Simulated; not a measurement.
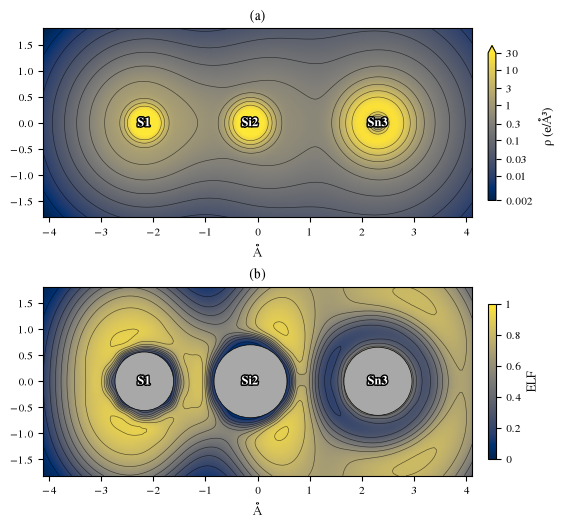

The picture shows: SSiSn (charge −1, doublet). (a) electron density; (b) electron localisation function on a plane that holds the molecular axis. Grey discs cover the atomic cores in the ELF map.

Geometry: PBE-D3(BJ)/def2-SVPD; core potentials replace the inner electrons of Sn.

Theory: isolated molecule in a Gaussian basis; Kohn-Sham density functional theory, functional PBE0.

```xyz
3

S     0.0000    0.0000   -2.1728
Si    0.0000    0.0000   -0.1360
Sn    0.0000    0.0000    2.3088
```

What do the fields say about this system?

- The section cuts through S, Si and Sn sites.
- Si–S (2.04 Å): ρ is about 0.91 e/Å³ halfway; the ELF peaks at about 0.85 between the atoms, as expected for a covalent bond.
- Si–Sn (2.44 Å): ρ is about 0.45 e/Å³ halfway; the ELF peaks at about 0.70 in the valence shell of Si, 0.9 Å from its nucleus, and drops to about 0.20 between the two atoms.
- The ELF also peaks beside S1, away from the bonds: non-bonding electrons, paired or unpaired.

Cost: the run behind this (3 atoms in its input) took 46 s of wall time on one thread of AMD EPYC (Zen 3). Launch command: `dft run input.yaml --threads 1 --pin off --max-ram 2610MiB --events-out events.jsonl --progress --plain --runs-dir runs`. The host was shared, and the program was a development build.
